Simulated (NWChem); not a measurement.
**Single-point calculation of PH3**

The run: single-point calculation of PH3. Method and program: BLYP/pcseg-1, RKS, dispersion D2 (NWChem 7.3.0).

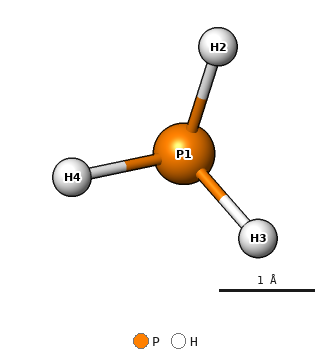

Fig. 1: The structure (ball-and-stick view, seen on its broad side; atoms are numbered from 1 in the order of the input).

Input:
```
start work
title "H3P energy"
memory 2200 mb
geometry units atomic noautosym nocenter noautoz
   P    0.65380744  -0.61699558  -0.62893865
   H    1.19219042  -0.06425069   1.94071094
   H   -1.90015741  -1.25288842  -0.10813013
   H    0.05419735   1.93413469  -1.20360436
end
basis spherical bse
   * library pcseg-1
end
dft
   xc becke88 lyp
   mult 1
   disp vdw 2
   grid fine
   convergence energy 1e-08
   maxiter 100
   mulliken
   noprint "final vectors analysis"
end
task dft energy
```

Machine: 1 thread of Intel Xeon @ 2.50GHz (Skylake/Cascade Lake), 16 GiB of memory available, shared host.

Command:
```bash
nwchem work.nw > work.out
```

Output:
```
Northwest Computational Chemistry Package (NWChem) 7.3.0
             --------------------------------------------------------

           Job information
           ---------------

    nwchem branch   = 7.3.0
    use scalapack   = T
    input           = work.nw
    prefix          = work.
    data base       = ./work.db
    status          = startup
    nproc           =        1

           Memory information
           ------------------

    heap     =     72089596 doubles =      550.0 Mbytes
    stack    =     72089601 doubles =      550.0 Mbytes
    global   =    144179200 doubles =     1100.0 Mbytes (distinct from heap & stack)
    total    =    288358397 doubles =     2200.0 Mbytes
    verify   = yes
    hardfail = no

           Directory information
           ---------------------

  0 permanent = .
  0 scratch   = .

                                NWChem Input Module
                                -------------------

                                    H3P energy
                                    ----------

                             Geometry "geometry" -> ""
                             -------------------------

 Output coordinates in a.u. (scale by  1.000000000 to convert to a.u.)

  No.       Tag          Charge          X              Y              Z
 ---- ---------------- ---------- -------------- -------------- --------------
    1 P                   15.0000     0.65380744    -0.61699558    -0.62893865
    2 H                    1.0000     1.19219042    -0.06425069     1.94071094
    3 H                    1.0000    -1.90015741    -1.25288842    -0.10813013
    4 H                    1.0000     0.05419735     1.93413469    -1.20360436

      Atomic Mass
      -----------

      P                 30.973760
      H                  1.007825

 Effective nuclear repulsion energy (a.u.)      17.5426218534

            Nuclear Dipole moment (a.u.)
            ----------------------------
        X                 Y               Z
 ---------------- ---------------- ----------------
     9.1533419600    -8.6379381200    -8.8051033000

            XYZ format geometry
            -------------------
     4
 geometry
 P                     0.34598002    -0.32650002    -0.33282002
 H                     0.63088005    -0.03400000     1.02698008
 H                    -1.00552007    -0.66300005    -0.05722000
 H                     0.02868000     1.02350007    -0.63692004

 ==============================================================================
                                internuclear distances
 ------------------------------------------------------------------------------
       center one      |      center two      | atomic units |       a.u.
 ------------------------------------------------------------------------------
    2 H                |   1 P                |     2.68300  |     2.68300
    3 H                |   1 P                |     2.68297  |     2.68297
    4 H                |   1 P                |     2.68292  |     2.68292
 ------------------------------------------------------------------------------
                         number of included internuclear distances:          3
 ==============================================================================

 ==============================================================================
                                 internuclear angles
 ------------------------------------------------------------------------------
        center 1       |       center 2       |       center 3       |  degrees
 ------------------------------------------------------------------------------
    2 H                |   1 P                |   3 H                |    93.09
    2 H                |   1 P                |   4 H                |    93.10
    3 H                |   1 P                |   4 H                |    93.11
 ------------------------------------------------------------------------------
                            number of included internuclear angles:          3
 ==============================================================================

 Summary of "ao basis" -> "" (spherical)
 ------------------------------------------------------------------------------
       Tag                 Description            Shells   Functions and Types
 ---------------- ------------------------------  ------  ---------------------
 *                          pcseg-1                   on all atoms

                                 NWChem DFT Module
                                 -----------------

                                    H3P energy

                      Basis "ao basis" -> "ao basis" (spherical)
                      -----
  [basis functions not shown]

 Summary of "ao basis" -> "ao basis" (spherical)
 ------------------------------------------------------------------------------
       Tag                 Description            Shells   Functions and Types
 ---------------- ------------------------------  ------  ---------------------
 P                          pcseg-1                  8       18   4s3p1d
 H                          pcseg-1                  3        5   2s1p

 Summary of "ao basis" -> "ao basis" (spherical)
 ------------------------------------------------------------------------------
       Tag                 Description            Shells   Functions and Types
 ---------------- ------------------------------  ------  ---------------------
 P                          pcseg-1                  8       18   4s3p1d
 H                          pcseg-1                  3        5   2s1p

  Caching 1-el integrals
  itol2e modified to match energy
  convergence criterion.
  tol_rho modified to match energy
  convergence criterion.

            General Information
            -------------------
          SCF calculation type: DFT
          Wavefunction type:  closed shell.
          No. of atoms     :     4
          No. of electrons :    18
           Alpha electrons :     9
            Beta electrons :     9
          Charge           :     0
          Spin multiplicity:     1
          Use of symmetry is: off; symmetry adaption is: off
          Maximum number of iterations: 100
          AO basis - number of functions:    33
                     number of shells:    17
          Convergence on energy requested:  1.00D-08
          Convergence on density requested:  1.00D-05
          Convergence on gradient requested:  5.00D-04

              XC Information
              --------------
                    Becke 1988 Exchange Functional  1.000
              Lee-Yang-Parr Correlation Functional  1.000

             Grid Information
             ----------------
          Grid used for XC integration:  fine
          Radial quadrature: Mura-Knowles
          Angular quadrature: Lebedev.
          Tag              B.-S. Rad. Rad. Pts. Rad. Cut. Ang. Pts.
          ---              ---------- --------- --------- ---------
          P                   1.00      123           8.0       770
          H                   0.35       60           8.0       590
          Grid pruning is: on
          Number of quadrature shells:   303
          Spatial weights used:  Erf1

          Convergence Information
          -----------------------
          Convergence aids based upon iterative change in
          total energy or number of iterations.
          Levelshifting, if invoked, occurs when the
          HOMO/LUMO gap drops below (HL_TOL):  1.00D-02
          DIIS, if invoked, will attempt to extrapolate
          using up to (NFOCK): 10 stored Fock matrices.

                    Damping( 0%)  Levelshifting(0.5)       DIIS
                  --------------- ------------------- ---------------
          dE  on:    start            ASAP                start
          dE off:    2 iters        100 iters           100 iters

      Screening Tolerance Information
      -------------------------------
          Density screening/tol_rho:  1.00D-11
          AO Gaussian exp screening on grid/accAOfunc:  18
          CD Gaussian exp screening on grid/accCDfunc:  20
          XC Gaussian exp screening on grid/accXCfunc:  20
          Schwarz screening/accCoul:  1.00D-09

      Dispersion Parameters
      ---------------------

          s6 scale factor :        1.200000000000
              vdW contrib :       -0.001623783302

      Superposition of Atomic Density Guess
      -------------------------------------

 Sum of atomic energies:        -342.11649135

      Non-variational initial energy
      ------------------------------

 Total energy =    -342.331446
 1-e energy   =    -507.278086
 2-e energy   =     147.404018
 HOMO         =      -0.319510
 LUMO         =       0.080285

   Time after variat. SCF:      0.1

     ---------------------------------------------
      Total Density - Mulliken Population Analysis
     ---------------------------------------------

    Atom       Charge   Shell Charges
 -----------   ------   -------------------------------------------------------
    1 P   15    15.21   2.00  2.00  1.13  0.61  5.99  2.51  0.89  0.07
    2 H    1     0.93   0.67  0.25  0.01
    3 H    1     0.93   0.67  0.25  0.01
    4 H    1     0.93   0.67  0.25  0.01
   Time prior to 1st pass:      0.1

 Grid_pts file          = ./work.gridpts.0
 Record size in doubles =  12289        No. of grid_pts per rec  =   3070
 Max. records in memory =     85        Max. recs in file   = *********

           Memory utilization after 1st SCF pass:
           Heap Space remaining (MW):       37.49            37488284
          Stack Space remaining (MW):       72.09            72089276

   convergence    iter        energy       DeltaE   RMS-Dens  Diis-err    time
 ---------------- ----- ----------------- --------- --------- ---------  ------
 d= 0,ls=0.0,diis     1   -343.1053524027 -3.61D+02  1.18D-02  1.08D-01     0.5
 d= 0,ls=0.0,diis     2   -343.1156271552 -1.03D-02  4.85D-03  1.36D-02     0.7
 d= 0,ls=0.0,diis     3   -343.1181824041 -2.56D-03  1.48D-03  2.01D-03     1.0
 d= 0,ls=0.0,diis     4   -343.1185796284 -3.97D-04  4.69D-04  9.78D-05     1.3
 d= 0,ls=0.0,diis     5   -343.1185987889 -1.92D-05  7.37D-05  3.67D-06     1.6
 d= 0,ls=0.0,diis     6   -343.1185994145 -6.26D-07  4.21D-06  9.93D-09     1.8
 d= 0,ls=0.0,diis     7   -343.1185994169 -2.37D-09  1.17D-07  9.04D-12     2.1

         Total DFT energy =     -343.118599416917
      One electron energy =     -508.458523784135
           Coulomb energy =      172.101750974814
    Exchange-Corr. energy =      -24.302824677651
 Nuclear repulsion energy =       17.542621853357

    Dispersion correction =       -0.001623783302

 Numeric. integr. density =       17.999999413220

     Total iterative time =      2.0s

     ---------------------------------------------
      Total Density - Mulliken Population Analysis
     ---------------------------------------------

    Atom       Charge   Shell Charges
 -----------   ------   -------------------------------------------------------
    1 P   15    15.00   2.00  1.99  1.21  0.53  5.98  2.55  0.66  0.08
    2 H    1     1.00   0.75  0.24  0.01
    3 H    1     1.00   0.75  0.24  0.01
    4 H    1     1.00   0.75  0.24  0.01

     -------------------------------------------
      Total Density - Lowdin Population Analysis
     -------------------------------------------

    Atom       Charge   Shell Charges
 -----------   ------   -------------------------------------------------------
    1 P   15    14.92   2.00  1.94  0.93  0.55  5.89  2.30  1.19  0.11
    2 H    1     1.03   0.68  0.31  0.03
    3 H    1     1.03   0.68  0.31  0.03
    4 H    1     1.03   0.68  0.31  0.03

 center of mass
 --------------
 x =   0.57628185 y =  -0.54383392 z =  -0.55435969

 moments of inertia (a.u.)
 ------------------
          14.164523429921          -0.587848950428          -0.597582384306
          -0.587848950428          14.095779746470           0.565313608151
          -0.597582384306           0.565313608151          14.116575766729

     Multipole analysis of the density
     ---------------------------------

     L   x y z        total         alpha         beta         nuclear
     -   - - -        -----         -----         ----         -------
     0   0 0 0     -0.000000     -9.000000     -9.000000     18.000000

     1   1 0 0     -0.206115     -4.679728     -4.679728      9.153342
     1   0 1 0      0.194548      4.416243      4.416243     -8.637938
     1   0 0 1      0.198202      4.501653      4.501653     -8.805103

     2   2 0 0    -11.844975    -11.645895    -11.645895     11.446816
     2   1 1 0      0.790324      2.216179      2.216179     -3.642033
     2   1 0 1      0.805185      2.259664      2.259664     -3.714142
     2   0 2 0    -11.753264    -11.389126    -11.389126     11.024988
     2   0 1 1     -0.760184     -2.131910     -2.131910      3.503636
     2   0 0 2    -11.782069    -11.471120    -11.471120     11.160172

 Task  times  cpu:        2.1s     wall:        2.1s
 Total times  cpu:        2.1s     wall:        2.1s
```

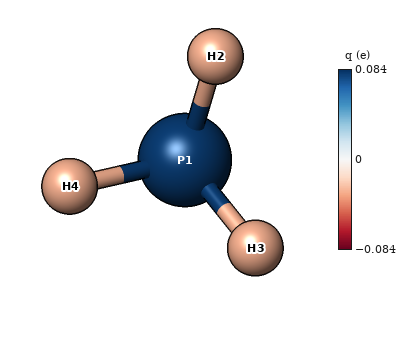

Fig. 2: Löwdin charges, as the colour of each atom (ball-and-stick view, seen on its broad side; atoms are numbered from 1 in the order of the input). By element: P +0.08 and H −0.03 e.

Summary:

| quantity | value |
| --- | --- |
| outcome | converged |
| total energy | −343.118599 hartree |
| dispersion energy | −0.001624 hartree |
| basis functions | 33 |
| dipole moment | 0.88 D |
| wall time | 2.7 s |
| peak memory | 0.11 GiB |
